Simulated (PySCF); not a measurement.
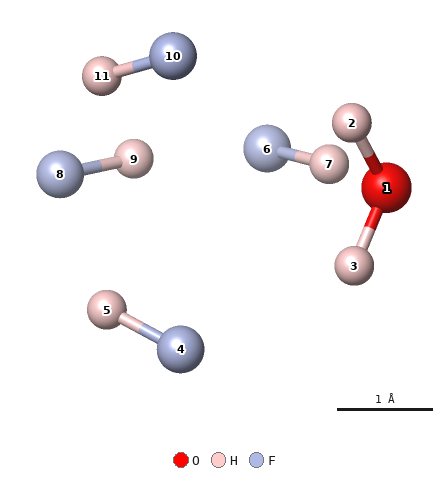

Fig. 1: The structure as given in the input (ball-and-stick view, seen at a tilt; atoms are numbered from 1 in the order of the input). Bond lengths as drawn: F–H 0.94 to 1.05 Å and H–O 0.92 to 0.97 Å.

**Geometry relaxation, with input and output: H₆OF₄**

The run: geometry relaxation of H₆OF₄, SMILES O.F.F.F.F. Method and program: PBE0-D3(BJ)/def2-SVPD geometry optimisation, gas phase (PySCF 2.14.0).

The input
```
{"job": {"xc": "PBE0", "basis": "def2-SVPD", "d3": "d3bj", "grid": 2, "kind": "geom", "shake": 0.01}, "charge": 0, "multiplicity": 1, "parts": [{"atoms": "0-2", "charge": 0, "multiplicity": 1}, {"atoms": "3-4", "charge": 0, "multiplicity": 1}, {"atoms": "5-6", "charge": 0, "multiplicity": 1}, {"atoms": "7-8", "charge": 0, "multiplicity": 1}, {"atoms": "9-10", "charge": 0, "multiplicity": 1}]}
O     -1.431586     1.654239     0.566304
H     -1.951682     1.189374     1.236643
H     -0.623913     1.219634     0.455917
F     -0.032308    -0.590328    -0.245666
H     -0.654173    -1.210615    -0.669405
F     -2.587184     0.978460    -1.427944
H     -2.105800     1.395480    -0.597278
F     -2.334992    -1.379584    -1.150570
H     -2.560344    -0.476987    -1.445027
F     -2.776035    -0.663828     1.300549
H     -2.835634    -1.260349     0.570089
```

The first line tells a small driver script what to run in PySCF; the rest is the geometry in Å.

Run on 1 CPU thread, shared host.

Command:
```bash
OMP_NUM_THREADS=1 python <driver script> task.json out
```

Output
```
step   0  E = -477.47202698  max force = 0.049122
step   1  E = -477.48052638  max force = 0.006812
step   2  E = -477.47990299  max force = 0.013209
step   3  E = -477.48101170  max force = 0.002565
step   4  E = -477.48091192  max force = 0.006575
step   5  E = -477.48132043  max force = 0.001344
step   6  E = -477.48139681  max force = 0.002583
step   7  E = -477.48154295  max force = 0.001027
step   8  E = -477.48159379  max force = 0.001655
step   9  E = -477.48157494  max force = 0.001550
step  10  E = -477.48161374  max force = 0.000633
step  11  E = -477.48161879  max force = 0.000170
optimisation converged
```

Trajectory as extended XYZ (Å, eV, eV/Å), 12 frames, from step=0 to step=11
```
11
Properties=species:S:1:pos:R:3:forces:R:3 step=0 energy=-12992.67564
O    -1.4316    1.6542    0.5663   -2.5259   1.7698  -0.0262
H    -1.9517    1.1894    1.2366    0.2583  -0.2485  -0.0470
H    -0.6239    1.2196    0.4559    2.1740  -1.5031  -0.1120
F    -0.0323   -0.5903   -0.2457   -0.8806  -1.3336  -0.8245
H    -0.6542   -1.2106   -0.6694    0.9778   1.4594   0.8317
F    -2.5872    0.9785   -1.4279    0.1001   0.3776   0.2150
H    -2.1058    1.3955   -0.5973   -0.1828  -0.5270  -0.3236
F    -2.3350   -1.3796   -1.1506   -0.1372  -0.4014  -0.2009
H    -2.5603   -0.4770   -1.4450    0.2714   0.3104   0.3339
F    -2.7760   -0.6638    1.3006   -0.2360  -0.5316  -0.1855
H    -2.8356   -1.2604    0.5701    0.1810   0.6281   0.3390
11
Properties=species:S:1:pos:R:3:forces:R:3 step=1 energy=-12992.90692
O    -1.4598    1.6097    0.5408   -0.0684   0.0603  -0.0041
H    -1.9407    1.1221    1.2261   -0.0484  -0.0783   0.0544
H    -0.6167    1.1430    0.4566    0.1504  -0.1079  -0.0075
F     0.0469   -0.6903   -0.2679    0.3503   0.2767   0.1991
H    -0.7052   -1.0700   -0.6560   -0.3311  -0.2843  -0.2055
F    -2.6000    1.0004   -1.4622   -0.0235  -0.0981  -0.0620
H    -2.1256    1.3446   -0.6220   -0.0220   0.0099  -0.0258
F    -2.3454   -1.3539   -1.1426    0.0551   0.1216   0.1006
H    -2.5167   -0.4185   -1.3968   -0.0516   0.0977  -0.0502
F    -2.8543   -0.7535    1.3777    0.0216   0.0486  -0.0420
H    -2.7794   -1.1410    0.5282   -0.0324  -0.0462   0.0432
11
Properties=species:S:1:pos:R:3:forces:R:3 step=2 energy=-12992.88996
O    -1.4516    1.5847    0.5505   -0.1455   0.1197  -0.1347
H    -1.9393    1.0947    1.2312    0.0110  -0.0733  -0.0510
H    -0.6056    1.1177    0.4681   -0.0290  -0.0950  -0.0431
F     0.0345   -0.6550   -0.2666    0.1428  -0.0250   0.0017
H    -0.6850   -1.1084   -0.6600   -0.0630   0.0936   0.0217
F    -2.6030    0.9636   -1.4763   -0.0988   0.5841  -0.0940
H    -2.1414    1.3451   -0.6440    0.0961  -0.2231   0.0750
F    -2.3217   -1.2941   -1.1000   -0.0148  -0.6793  -0.0227
H    -2.5389   -0.3880   -1.4187    0.1206   0.2315   0.1672
F    -2.8452   -0.7285    1.3665   -0.0688  -0.0121   0.1367
H    -2.7930   -1.1649    0.5398    0.0495   0.0789  -0.0569
11
Properties=species:S:1:pos:R:3:forces:R:3 step=3 energy=-12992.92013
O    -1.4583    1.5805    0.5423   -0.0493  -0.0282  -0.0661
H    -1.9432    1.0879    1.2238    0.0067  -0.0413  -0.0386
H    -0.6119    1.1118    0.4597   -0.0397  -0.0449  -0.0218
F     0.0420   -0.6536   -0.2676   -0.0459  -0.0974  -0.0746
H    -0.6849   -1.1046   -0.6575    0.1049   0.1319   0.0850
F    -2.6128    1.0069   -1.4878    0.0235  -0.0246   0.0576
H    -2.1345    1.3259   -0.6391    0.0101   0.0621  -0.0042
F    -2.3276   -1.3148   -1.1075   -0.0177  -0.0872  -0.0253
H    -2.5243   -0.3909   -1.3966    0.0293   0.0961   0.0238
F    -2.8495   -0.7290    1.3715   -0.0428  -0.0139   0.0676
H    -2.7909   -1.1589    0.5414    0.0207   0.0474  -0.0032
11
Properties=species:S:1:pos:R:3:forces:R:3 step=4 energy=-12992.91741
O    -1.4752    1.5623    0.5179    0.1646   0.0809   0.2111
H    -1.9537    1.0693    1.2033   -0.0767  -0.0390  -0.0141
H    -0.6288    1.0935    0.4364    0.0264  -0.0257  -0.0470
F     0.0655   -0.6671   -0.2734   -0.0288   0.0387   0.0076
H    -0.6882   -1.0790   -0.6479    0.0090  -0.0494  -0.0317
F    -2.6057    0.9948   -1.4690   -0.1637  -0.0009  -0.3381
H    -2.1280    1.3521   -0.6359    0.0387  -0.0599   0.1447
F    -2.3421   -1.3252   -1.1286    0.1196  -0.0084   0.1707
H    -2.5064   -0.3815   -1.3785   -0.0766   0.0680  -0.0808
F    -2.8656   -0.7401    1.3903    0.0248   0.0271  -0.0221
H    -2.7823   -1.1363    0.5452   -0.0373  -0.0314  -0.0004
11
Properties=species:S:1:pos:R:3:forces:R:3 step=5 energy=-12992.92853
O    -1.4662    1.5601    0.5285   -0.0066   0.0010   0.0062
H    -1.9538    1.0626    1.2047   -0.0195  -0.0359  -0.0036
H    -0.6232    1.0859    0.4412    0.0027  -0.0353  -0.0260
F     0.0646   -0.6624   -0.2743    0.0111   0.0233   0.0056
H    -0.6845   -1.0824   -0.6496    0.0039  -0.0156  -0.0120
F    -2.6130    1.0032   -1.4886   -0.0287  -0.0026  -0.0415
H    -2.1368    1.3368   -0.6415    0.0309   0.0075   0.0273
F    -2.3275   -1.3128   -1.1077    0.0367   0.0049   0.0691
H    -2.5135   -0.3798   -1.3850   -0.0189   0.0435  -0.0344
F    -2.8649   -0.7365    1.3906    0.0004   0.0215   0.0054
H    -2.7868   -1.1375    0.5472   -0.0122  -0.0124   0.0039
11
Properties=species:S:1:pos:R:3:forces:R:3 step=6 energy=-12992.93061
O    -1.4748    1.5383    0.5212    0.0836   0.0151   0.0374
H    -1.9611    1.0365    1.1960   -0.0250  -0.0351  -0.0323
H    -0.6326    1.0625    0.4264   -0.0132  -0.0215  -0.0020
F     0.0688   -0.6526   -0.2757    0.0100  -0.0199  -0.0188
H    -0.6752   -1.0854   -0.6504    0.0323   0.0456   0.0276
F    -2.6199    1.0163   -1.4946   -0.0390  -0.1022  -0.1328
H    -2.1305    1.3313   -0.6458   -0.0242   0.0439   0.0745
F    -2.3139   -1.2942   -1.0791   -0.0211  -0.0146  -0.0618
H    -2.5153   -0.3734   -1.3909    0.0141   0.0642   0.0581
F    -2.8672   -0.7268    1.3933   -0.0250  -0.0008   0.0556
H    -2.7925   -1.1391    0.5548    0.0074   0.0253  -0.0055
11
Properties=species:S:1:pos:R:3:forces:R:3 step=7 energy=-12992.93458
O    -1.4724    1.5172    0.5168   -0.0321  -0.0021  -0.0170
H    -1.9684    1.0095    1.1811    0.0062  -0.0156  -0.0093
H    -0.6340    1.0341    0.4194   -0.0211  -0.0168  -0.0174
F     0.0817   -0.6460   -0.2787   -0.0131  -0.0408  -0.0245
H    -0.6658   -1.0795   -0.6472    0.0447   0.0528   0.0247
F    -2.6232    1.0149   -1.5119   -0.0024  -0.0295   0.0269
H    -2.1435    1.3274   -0.6524    0.0384   0.0475   0.0091
F    -2.3083   -1.2809   -1.0721   -0.0078  -0.0318   0.0057
H    -2.5111   -0.3560   -1.3777    0.0013   0.0269  -0.0231
F    -2.8754   -0.7220    1.4048   -0.0190  -0.0050   0.0238
H    -2.7955   -1.1308    0.5645    0.0049   0.0143   0.0011
11
Properties=species:S:1:pos:R:3:forces:R:3 step=8 energy=-12992.93597
O    -1.4769    1.5021    0.5147   -0.0212  -0.0139  -0.0851
H    -1.9753    0.9860    1.1710   -0.0080  -0.0100   0.0057
H    -0.6434    1.0127    0.4050    0.0100  -0.0021   0.0125
F     0.1005   -0.6493   -0.2824   -0.0042   0.0168   0.0010
H    -0.6591   -1.0640   -0.6450    0.0046  -0.0168  -0.0069
F    -2.6290    1.0136   -1.5180    0.0494   0.0192   0.0568
H    -2.1422    1.3314   -0.6603   -0.0213   0.0034   0.0098
F    -2.3048   -1.2735   -1.0605    0.0107   0.0164   0.0009
H    -2.5081   -0.3501   -1.3786   -0.0127  -0.0145   0.0047
F    -2.8878   -0.7231    1.4190    0.0017   0.0088  -0.0079
H    -2.7970   -1.1179    0.5726   -0.0091  -0.0072   0.0085
11
Properties=species:S:1:pos:R:3:forces:R:3 step=9 energy=-12992.93545
O    -1.4790    1.4885    0.5012   -0.0350   0.0065   0.0702
H    -1.9837    0.9708    1.1525    0.0111   0.0096   0.0285
H    -0.6464    0.9961    0.3957    0.0110  -0.0012  -0.0226
F     0.1083   -0.6454   -0.2849    0.0218   0.0223   0.0161
H    -0.6517   -1.0607   -0.6453   -0.0203  -0.0204  -0.0208
F    -2.6225    1.0176   -1.5193   -0.0771  -0.0342  -0.0526
H    -2.1478    1.3338   -0.6523    0.0797  -0.0056  -0.0142
F    -2.2965   -1.2671   -1.0522   -0.0345   0.0220  -0.0080
H    -2.5126   -0.3473   -1.3766    0.0436   0.0012   0.0162
F    -2.8943   -0.7198    1.4260    0.0043   0.0134  -0.0232
H    -2.8014   -1.1135    0.5791   -0.0044  -0.0137   0.0104
11
Properties=species:S:1:pos:R:3:forces:R:3 step=10 energy=-12992.93651
O    -1.4811    1.4911    0.5058    0.0162   0.0078   0.0109
H    -1.9806    0.9740    1.1616   -0.0012   0.0006  -0.0058
H    -0.6466    1.0023    0.3977   -0.0034   0.0031   0.0023
F     0.1027   -0.6412   -0.2837   -0.0045  -0.0104  -0.0088
H    -0.6508   -1.0671   -0.6475    0.0052   0.0111   0.0031
F    -2.6269    1.0150   -1.5177   -0.0135  -0.0074  -0.0326
H    -2.1409    1.3301   -0.6570    0.0070   0.0133   0.0316
F    -2.3020   -1.2680   -1.0561    0.0086  -0.0262   0.0134
H    -2.5075   -0.3440   -1.3729   -0.0082   0.0071  -0.0131
F    -2.8909   -0.7151    1.4203   -0.0068  -0.0045   0.0039
H    -2.8027   -1.1204    0.5785    0.0006   0.0054  -0.0050
11
Properties=species:S:1:pos:R:3:forces:R:3 step=11 energy=-12992.93665
O    -1.4789    1.4960    0.5087   -0.0045   0.0001  -0.0087
H    -1.9788    0.9790    1.1640   -0.0013  -0.0011  -0.0001
H    -0.6445    1.0071    0.4011    0.0002   0.0003  -0.0006
F     0.1024   -0.6439   -0.2848    0.0008   0.0037  -0.0025
H    -0.6534   -1.0654   -0.6481    0.0005  -0.0026  -0.0007
F    -2.6264    1.0142   -1.5169    0.0055  -0.0038   0.0031
H    -2.1416    1.3322   -0.6562    0.0037  -0.0053   0.0068
F    -2.3026   -1.2719   -1.0559    0.0032   0.0057  -0.0048
H    -2.5077   -0.3489   -1.3756   -0.0035  -0.0007   0.0071
F    -2.8921   -0.7174    1.4194   -0.0024   0.0040   0.0012
H    -2.8018   -1.1192    0.5762   -0.0024  -0.0003  -0.0009
```

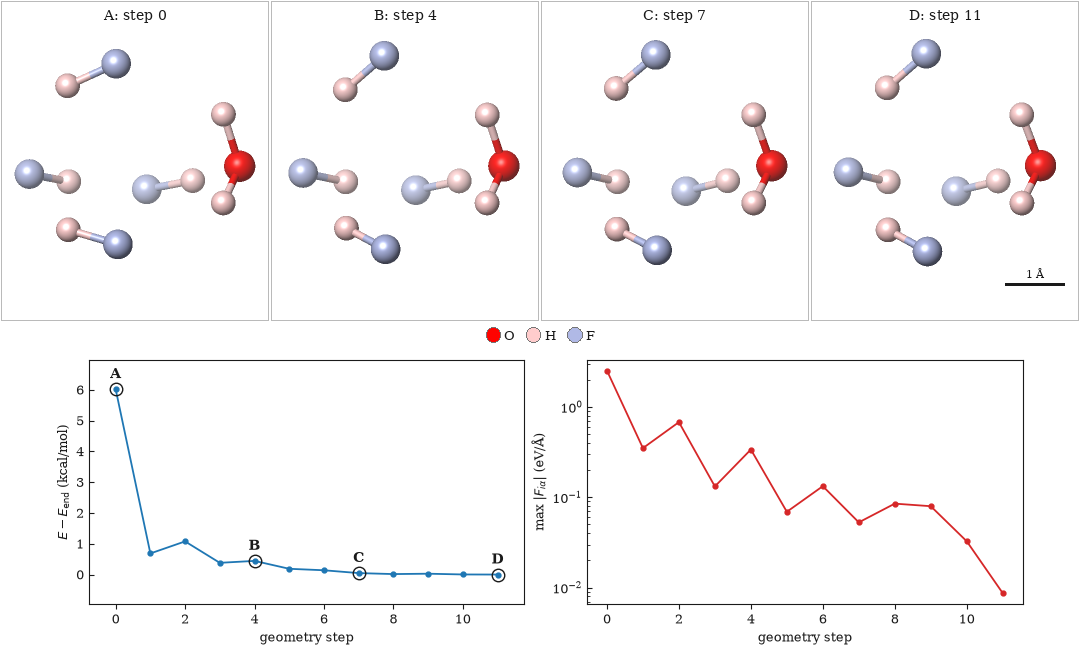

Fig. 2: Frames of the relaxation (ball-and-stick view, seen at a tilt) above the curves, on which the letters mark them (steps are counted from 0).

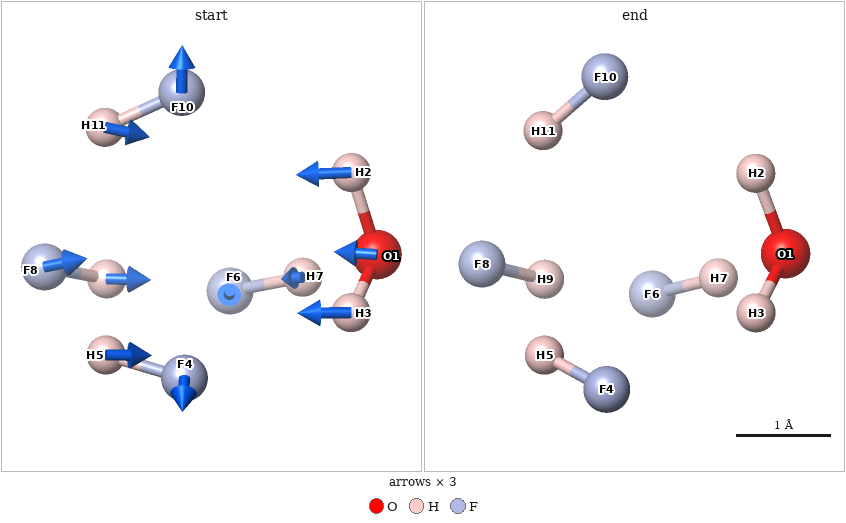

Fig. 3: Before (left) and after (right) the relaxation, at one scale (ball-and-stick view, seen at a tilt). The blue arrows give the displacements, magnified 3 times. After 11 geometry steps the energy has fallen by 6.02 kcal/mol. The largest force component goes from 2.5 to 0.0087 eV/Å. The largest moves after the best rigid fit, 0.20 Å, are those of H2 and H3. Largest moves by element: H 0.20 Å, F 0.17 Å, O 0.16 Å. Among the contacts that change: O1–H3 0.924 → 0.973 Å, F4–H5 0.975 → 0.939 Å, F8–H9 0.976 → 0.998 Å, F6–H7 1.047 → 1.038 Å. Among the angles that change: H2–O1–H3 109.1° → 104.4°. (Atoms are counted from 1 in the order of the input.)

Results in brief

```json
{"quantity": "outcome", "value": "converged"}
{"quantity": "total energy", "value": "−477.481619 hartree"}
{"quantity": "dipole moment", "value": "0.36 D"}
{"quantity": "point group", "value": "Cs"}
{"quantity": "wall time", "value": "56 s"}
{"quantity": "peak memory", "value": "0.78 GiB"}
```

Hardware used: one thread of AMD EPYC 9R45. The machine was shared with other jobs.
